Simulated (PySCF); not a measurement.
Run report: Os⁺, atomic calculation

- system: Os⁺, configuration 1s2 2s2 2p6 3s2 3p6 3d10 4s2 4p6 4d10 4f14 5s2 5p6 5d5 6s1 6p1, multiplicity 8.
- method: unrestricted LDA, aug-cc-pVDZ-PP with ECP60, scalar-relativistic core potential (PySCF)

**The program's output (extracts)**
```
damping factor = 0
level_shift factor = 0
DIIS = <class 'pyscf.scf.diis.CDIIS'>
diis_start_cycle = 1
diis_space = 10
diis_damp = 0
SCF conv_tol = 1e-09
SCF conv_tol_grad = None
number electrons alpha = 11  beta = 4
XC functionals = LDA,VWN
    P. A. M. Dirac.,  Math. Proc. Cambridge Philos. Soc. 26, 376 (1930)
    F. Bloch.,  Z. Phys. 57, 545 (1929)
    S. H. Vosko, L. Wilk, and M. Nusair.,  Can. J. Phys. 58, 1200 (1980)
cycle= 1 E= -90.0957096690309  delta_E= -0.00618  |g|= 0.0264  |ddm|= 0.229
cycle= 2 E= -90.0958424882426  delta_E= -0.000133  |g|= 0.0195  |ddm|= 0.0782
cycle= 3 E= -90.0960041786217  delta_E= -0.000162  |g|= 0.00018  |ddm|= 0.032
cycle= 4 E= -90.096004189967  delta_E= -1.13e-08  |g|= 6.34e-06  |ddm|= 0.00019
cycle= 5 E= -90.0960041899863  delta_E= -1.93e-11  |g|= 5.15e-07  |ddm|= 2.24e-05
converged SCF energy = -90.0960041899863  <S^2> = 15.75014  2S+1 = 8.0000351
```

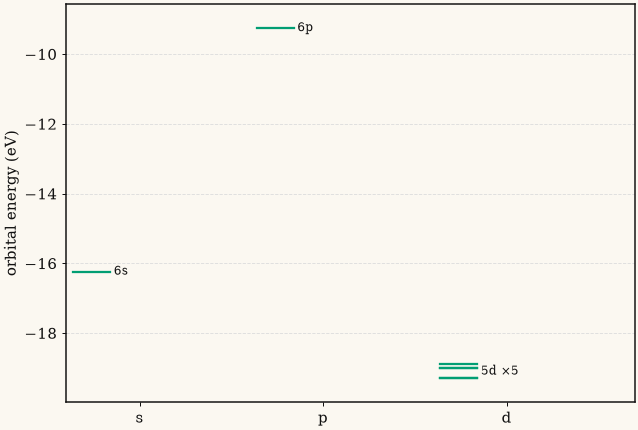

Fig. 1: Orbital energies of the mean field, from the top down to −19.3 eV, by angular momentum, α spin at the left of each column and β at the right; ×n counts the orbitals under one label. Empty levels that the record names by l alone aren't drawn. The highest filled orbital is 6p α at −9.26 eV, the lowest empty one d β at −15.4 eV.

**Input**
```python
from pyscf import gto, scf, dft, mp, cc
mol = gto.M(atom="Os 0 0 0", charge=1, spin=7, symmetry="D2h",
            basis="aug-cc-pVDZ-PP",
            ecp="aug-cc-pVDZ-PP")
mf = dft.UKS(mol, xc="LDA,VWN")
mf.irrep_nelec = {'Ag': (4, 1), 'B1g': (1, 0), 'B2g': (1, 0), 'B3g': (1, 0), 'B1u': (1, 1), 'B2u': (2, 1), 'B3u': (1, 1)}
mf.kernel()
```

The script is an equivalent of what the driver set up; the driver started from orbitals of its own, so the log can be shorter than this script's would be, and it computed the properties (radii, ⟨L²⟩, response) afterwards. It held the occupations shell by shell, which the script's counts by irreducible representation don't always enforce.

**Summary**

- outcome: converged
- total energy (valence electrons, under a core potential): −90.096004 hartree
- ⟨S²⟩: 15.750
- ⟨L²⟩: 2.00
- SCF iterations: 5
- hardware: 1 CPU thread, shared host

**Notes**

The driver held the occupations shell by shell, and empty p levels lie below the filled 6p. This is not the ground configuration of the species.
